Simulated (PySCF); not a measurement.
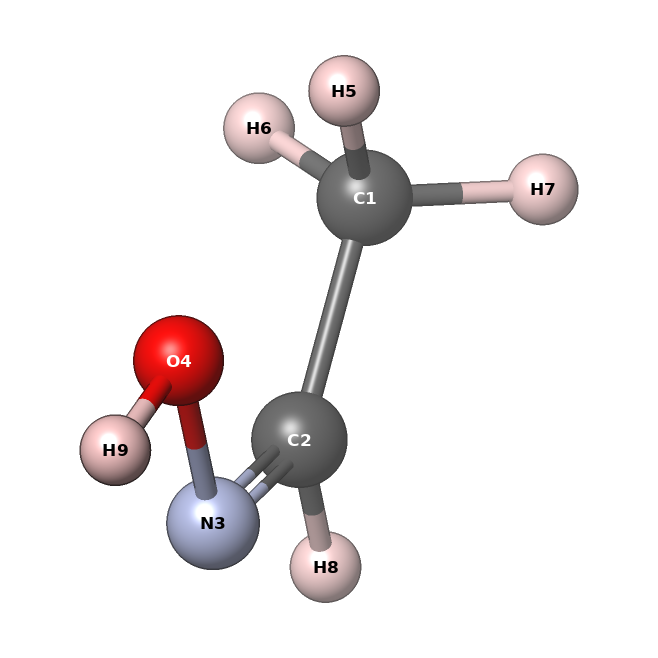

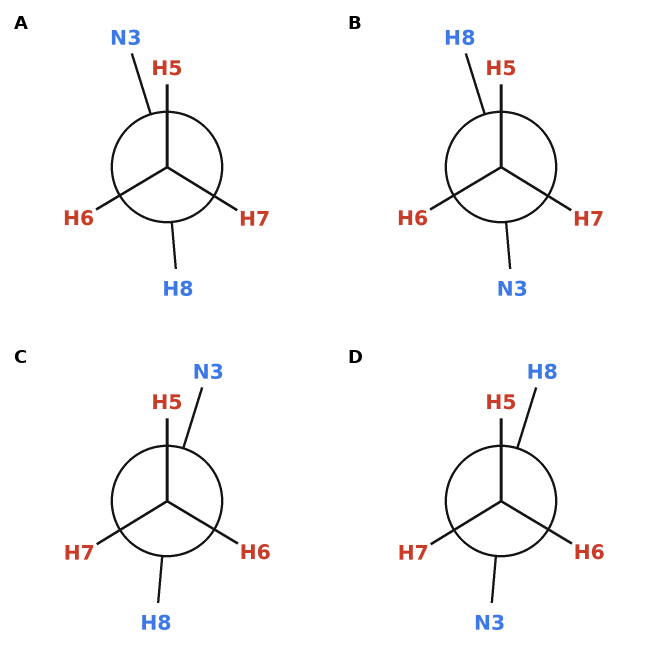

Distant atoms are faded towards the background colour. Bonds that would overlap in a projection are set slightly apart. The computed structure is the end point of a PBE0-D3(BJ)/def2-TZVP optimisation. No frequency run is at hand to confirm it as a minimum.

Question: Which Newman projection shows the view along C1–C2, with C1 in front?

Answer: C. The torsion angle H5–C1–C2–N3 is 5°, synperiplanar (eclipsed).

The PBE0-D3(BJ)/def2-TZVP geometry optimisation behind this (9 atoms in its input) took 61 s of wall time on one thread of Arm Neoverse V1, with a peak memory of 0.68 GiB. The host was shared with other jobs.
